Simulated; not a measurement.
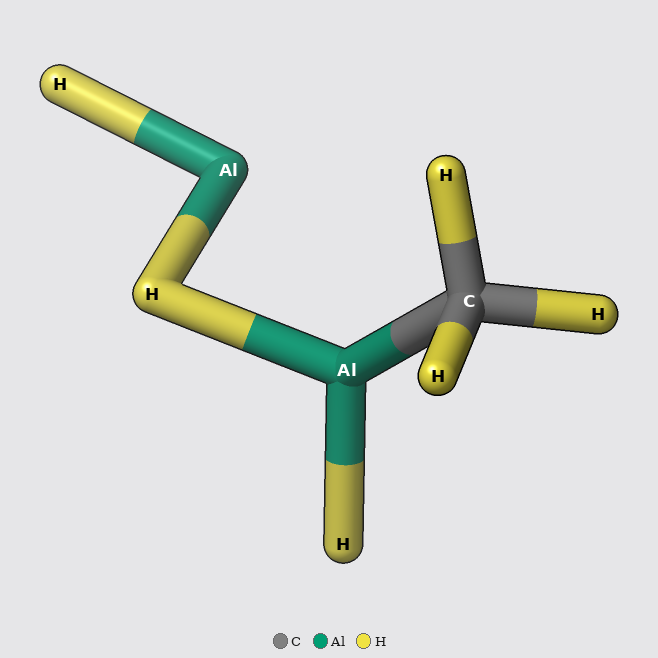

The picture shows a molecular structure as a stick model.

Computed geometry: PBE-D4/def2-SVP optimisation. No frequency run is at hand to confirm it as a minimum.

Identify the structure.

It has 9 atoms: 1 carbon, 6 hydrogen and 2 aluminium (CH₆Al₂). The point group is C1. Coordination, clear cases only: 1 C tetrahedral; 1 Al bent.

The calculation behind this (9 atoms in its input) took 17 s of wall time on 2 threads of Arm Neoverse V2. The host was shared, so the time is rough. The program was a development build.
